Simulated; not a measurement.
# C2H7AlFO (doublet): what the fields show

```csv
atom,x (Å),y (Å),z (Å)
Al,-0.2754,0.2945,0.4287
H,-0.3102,1.8753,0.3542
C,1.6996,0.1107,-0.8304
H,1.5180,-0.9641,-0.9610
H,1.3861,0.7414,-1.6706
C,2.8042,0.5589,0.0506
H,3.7748,0.4064,-0.4638
H,2.7325,1.6313,0.2865
H,2.8324,-0.0130,0.9890
O,-1.3751,-0.5905,-0.5296
H,-1.6123,-1.5091,-0.3954
F,0.3538,-0.4401,1.8024
```

Computed with UKS PBE0-D4/def2-SVP.

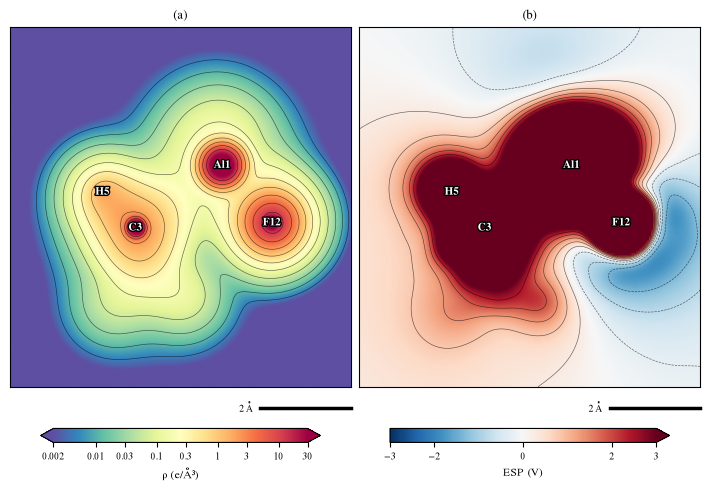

Figure 1. (a) total electron density; (b) electrostatic potential on the plane of atoms C3, Al1 and F12.

**Read the bonding off the picture.**

The plane passes through Al, C, H and F nuclei.
Al–F (1.68 Å): ρ is about 0.76 e/Å³ halfway.
C–Al (2.35 Å): ρ is about 0.26 e/Å³ halfway, with its minimum of 0.2 e/Å³ about 1.4 Å from C.
C–H (1.10 Å): ρ is about 1.9 e/Å³ halfway.
In this plane, outside the dense part of the molecule, the potential is most negative (−1.9 V) near F12.

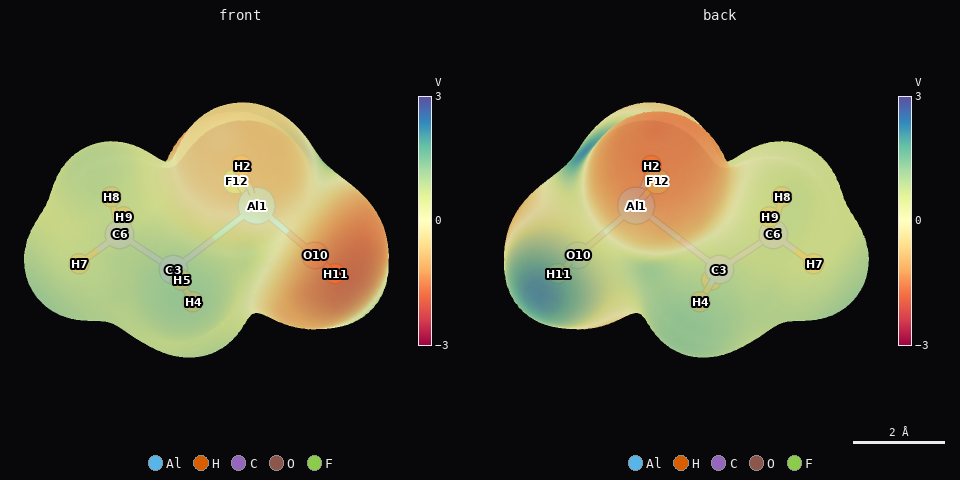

Figure 2. The electrostatic potential painted on the density surface at 0.002 e/bohr³, seen from the front and from behind; the colour scale runs from red (negative) to blue (positive).

**Which sites attract a positive test charge, and which a negative one?**

A positive charge is drawn to the negative regions and a negative charge to the positive ones. The most negative region (about −1.7 V) lies over O10, the most positive (about +2.2 V) over Al1 and H11. O10 is a likely acceptor of a hydrogen bond.

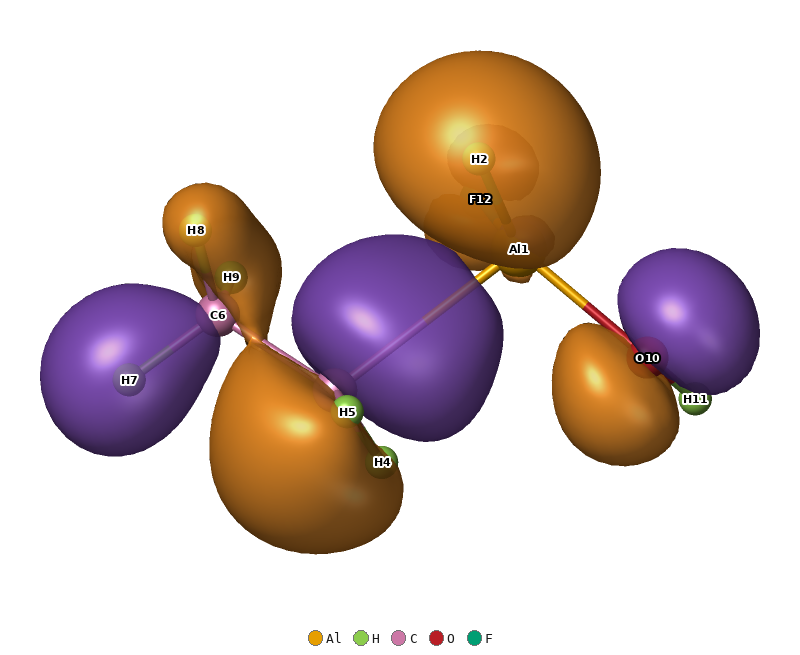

Figure 3. The HOMO (α) at ±0.08 Å⁻³ᐟ² (orange and purple are the two phases), seen at a tilt.

**Describe this orbital and give its energy.**

By Hirshfeld shares it lies mainly on C3 (about 40 %), H2 (about 15 %), Al1 (about 10 %), O10 (about 10 %) and C6 (about 5 %). Its energy is −7.57 eV.

Time and hardware: the PBE0-D4/def2-SVP relaxation behind this (12 atoms in its input) needed 30 s on 4 threads of Arm Neoverse V2, with a peak memory of 0.33 GiB. Command: `dft run input.yaml --threads 4 --pin off --max-ram 5120MiB --backend cpu --events-out ev --progress --plain --runs-dir out`. The host was shared, and the program was a development build.
